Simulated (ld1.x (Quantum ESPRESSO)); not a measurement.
# Run report: Sr, pseudopotential generation

- system: strontium (Sr, Z = 38), core [Ar] 3d10, reference valence 4s2 4p6 4d0 5s2 5p0, valence charge 10.
- method: RRKJ potential, PBE, scalar-relativistic, made with ld1.x (Quantum ESPRESSO) 7.5

## The input
```
 &input
   title='Sr', zed=38., rel=1, dft='PBE', iswitch=3,
   config='[Kr] 4d0 5s2 5p0',
   nld=3, rlderiv=4.20, eminld=-5.0, emaxld=5.0, deld=0.02
 /
 &inputp
   pseudotype=2, tm=.false., rho0=0.02, lloc=-2, rcloc=3.60,
   nlcc=.true., rcore=0.35,
   file_pseudopw='Sr.UPF', file_wfcaegen='ae.wfc', file_wfcncgen='nc.wfc', file_beta='beta', file_chi='chi'
 /
3
4S  1  0   2.00   0.00  0.50  0.50  0.0
4P  2  1   6.00   0.00  1.85  1.85  0.0
4D  3  2   0.00   0.00  3.85  3.85  0.0
 &test
   configts(1)='4s2 4p6 4d0 5s2 5p0'
 /
```

Launched with:
```bash
ld1.x < Sr.in > Sr.out
```

## Log
```
     Program LD1 v.7.5
     --------------------------- All-electron run ----------------------------

     Sr
     scalar relativistic calculation

     atomic number is 38.00
     dft =PBE   lsd =0 sic =0 latt =0  beta=0.20 tr2=1.0E-14
     Exchange-correlation= PBE
                           (   1   4   3   4   0   0   0)
     mesh =1221 r(mesh) = 100.72700 a.u. xmin = -7.00 dx = 0.01250
     1 Ry =  13.60569312 eV, c = 137.03599908

     n l     nl                  e(Ry)          e(Ha)          e(eV)
     1 0     1S 1( 2.00)     -1171.3786      -585.6893    -15937.4181
     2 0     2S 1( 2.00)      -158.6122       -79.3061     -2158.0285
     2 1     2P 1( 6.00)      -140.9331       -70.4665     -1917.4921
     3 0     3S 1( 2.00)       -24.5324       -12.2662      -333.7798
     3 1     3P 1( 6.00)       -18.8270        -9.4135      -256.1538
     4 0     4S 1( 2.00)        -3.0061        -1.5030       -40.9001
     4 1     4P 1( 6.00)        -1.6774        -0.8387       -22.8219
     3 2     3D 1(10.00)        -9.4090        -4.7045      -128.0157
     4 2     4D 1( 0.00)        -0.0942        -0.0471        -1.2814
     5 0     5S 1( 2.00)        -0.2592        -0.1296        -3.5260
     5 1     5P 1( 0.00)        -0.0944        -0.0472        -1.2843

     final scf error:  6.2E-15 reached in  32 iterations

     Etot =   -6358.990249 Ry,   -3179.495124 Ha,  -86518.469900 eV

     Ekin =    6521.055645 Ry,    3260.527822 Ha,   88723.481941 eV
     Encl =  -15314.343636 Ry,   -7657.171818 Ha, -208362.259894 eV
     Eh   =    2644.142363 Ry,    1322.071181 Ha,   35975.389561 eV
     Exc  =    -209.844620 Ry,    -104.922310 Ha,   -2855.081508 eV

     normalization and overlap integrals

     s(1S/1S) =  1.000000  <r> =   0.0392  <r2> =    0.0021  r(max) =   0.0257
     s(2S/2S) =  1.000000  <r> =   0.1725  <r2> =    0.0351  r(max) =   0.1459
     s(2P/2P) =  1.000000  <r> =   0.1504  <r2> =    0.0277  r(max) =   0.1165
     s(3S/3S) =  1.000000  <r> =   0.4920  <r2> =    0.2779  r(max) =   0.4382
     s(3P/3P) =  1.000000  <r> =   0.4985  <r2> =    0.2901  r(max) =   0.4328
     s(4S/4S) =  1.000000  <r> =   1.3570  <r2> =    2.0936  r(max) =   1.1911
     s(4P/4P) =  1.000000  <r> =   1.5674  <r2> =    2.8342  r(max) =   1.3330
     s(3D/3D) =  1.000000  <r> =   0.4983  <r2> =    0.3028  r(max) =   0.3772
     s(4D/4D) =  1.000000  <r> =   3.5366  <r2> =   16.3130  r(max) =   2.1168
     s(5S/5S) =  1.000000  <r> =   4.3329  <r2> =   21.4037  r(max) =   3.7151
     s(5P/5P) =  1.000000  <r> =   5.9219  <r2> =   40.4549  r(max) =   4.8303

     ------------------------ End of All-electron run ------------------------

     --------------------- Generating NC pseudopotential ---------------------

      Generating local potential from pseudized AE potential:
      Matching radius rcloc =   3.6000
      Enforcing V''(0)=0 (lloc=-2)

      Local pseudo, rcloc= 3.623 Estimated cut-off energy=     2.19 Ry

      Computing core charge for nlcc:

       r > 0.35 : true rho core
       r < 0.35 : rho core = a sin(br)/r    a= 112.85  b=   5.18

      Integrated core pseudo-charge :  21.54

      Wfc   4S  rcut= 0.503  Estimated cut-off energy=      235.78 Ry
      Using 4 Bessel functions for this wfc, rho(0) = 0.020
     l=   0 Node at 0.08521429
      This function has    1 nodes for 0 < r <    0.503

 %%%%%%%%%%%%%%%%%%%%%%%%%%%%%%%%%%%%%%%%%%%%%%%%%%%%%%%%%%%%%%%%%%%%%%%%%%%%%%
     Error in routine compute_phi (1):
     phi has nodes before r_c
 %%%%%%%%%%%%%%%%%%%%%%%%%%%%%%%%%%%%%%%%%%%%%%%%%%%%%%%%%%%%%%%%%%%%%%%%%%%%%%

     stopping ...
```

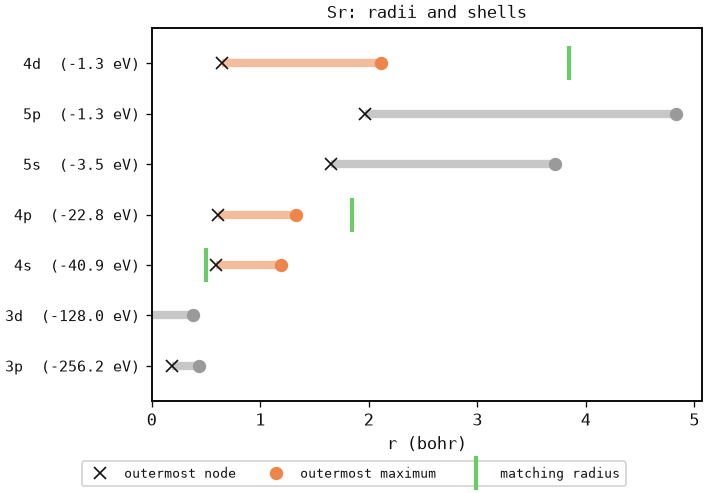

Fig. 1: Outer shells of the all-electron reference atom: each bar runs from the outermost node (or the nucleus) to the outermost maximum of u(r); the tick is the radius chosen for the pseudo-wave. Shells without a tick have no pseudo-wave of their own. Levels, nodes and maxima are from ld1.x, scalar-relativistic.

- Radii against the shells: 4s: 0.50 bohr, inside the outermost node; 4p: 1.85 bohr, outside the maximum; 4d: 3.85 bohr, outside the maximum.

## Outcome

- outcome: ended with an error
- hardware: 1 CPU thread, shared host

## What went wrong

The generator stopped with the message “compute_phi: phi has nodes before r_c”. In words: the RRKJ expansion in Bessel functions gave a pseudo-wave with a node inside its radius. The 4s radius (0.500 bohr) lies inside the outermost all-electron node (0.593 bohr).

Time and hardware: the run behind this lasted 0.1 s of wall time on one thread (processor not recorded).
